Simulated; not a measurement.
```xyz
13

C    -0.9769    1.5357   -1.3418
O    -0.1450    0.6793   -0.5896
Si   -0.7439   -0.4797    0.4376
Si    1.2891   -1.3777    1.2115
O     2.4418   -0.5451    0.3703
H    -0.3446    2.2015   -1.9312
H    -1.6129    2.1442   -0.6892
H    -1.6176    0.9664   -2.0247
H    -1.6168   -1.4283   -0.3164
H    -1.6039    0.1550    1.4805
H     1.4679   -1.1822    2.6763
H     1.4076   -2.8357    0.9391
H     2.0757    0.1319   -0.2075
```

Geometry: PBE0-D4/def2-TZVP.

The calculation used an electronic-structure code, RKS PBE0-D4/def2-TZVPP.

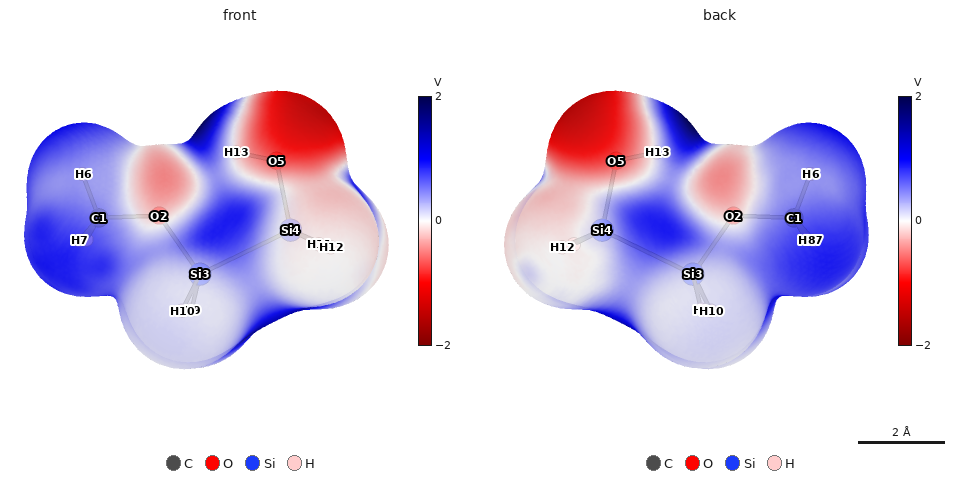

CH₈O₂Si₂ (SMILES CO[SiH2][SiH2]O). The molecular electrostatic potential painted on the density surface at 0.002 e/bohr³, seen from the front and from behind; the colour scale runs from red (negative) to blue (positive).

Q: Where is the surface potential most negative and most positive?

A: The most negative region (about −1.4 V) lies over O5, the most positive (about +1.7 V) over H13. O5 is a likely acceptor of a hydrogen bond.

The PBE0-D4/def2-TZVPP single point behind this (13 atoms in its input) took 2.6 s on 4 threads of Intel Xeon Platinum 8488C. Command: `dft run in.yaml --threads 4 --pin off --events-out ev --progress --plain --max-ram 10444MiB`. The host was shared, so the time is rough. The program was a development build.
